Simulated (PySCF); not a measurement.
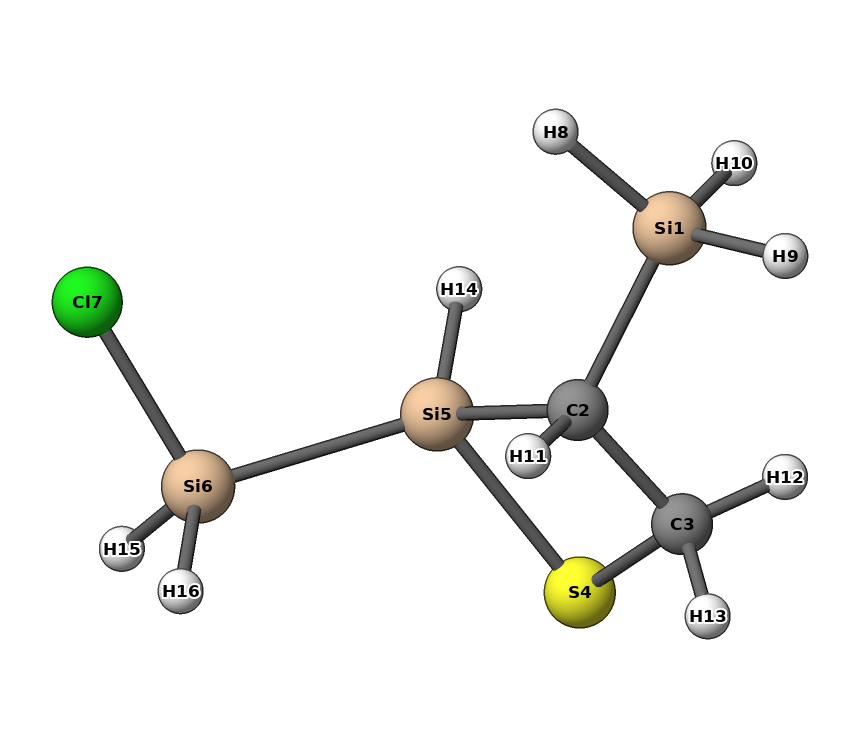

The questions are on IAO charges. The geometry was computed by an optimisation with GFN2-xTB. No frequency run is at hand to confirm it as a minimum. Level of theory: PBE0/pcSseg-1, gas phase (PySCF 2.14.0).

Which atom carries the highest charge (most positive or least negative)?

Answer. Si1 (0.60 e).

And the lowest?

Answer. C2 (−0.64 e).

Give the IAO charges atom by atom.

```
atom  value (e)
 Si1       0.60
  C2      −0.64
  C3      −0.31
  S4      −0.22
 Si5       0.55
 Si6       0.52
 Cl7      −0.32
  H8      −0.11
  H9      −0.12
 H10      −0.12
 H11       0.16
 H12       0.15
 H13       0.16
 H14      −0.10
 H15      −0.10
 H16      −0.10
```

The geometry is semi-empirical. Around Si such bond lengths and angles can be off by a tenth of an ångström or more and by several degrees, and values that hang on the shape move with them.

Cost: the PBE0/pcSseg-1 NMR shielding run behind this (16 atoms in its input) took 65 s of wall time on one thread of Arm Neoverse N1, with a peak memory of 0.91 GiB. The host was shared, so the time is rough.
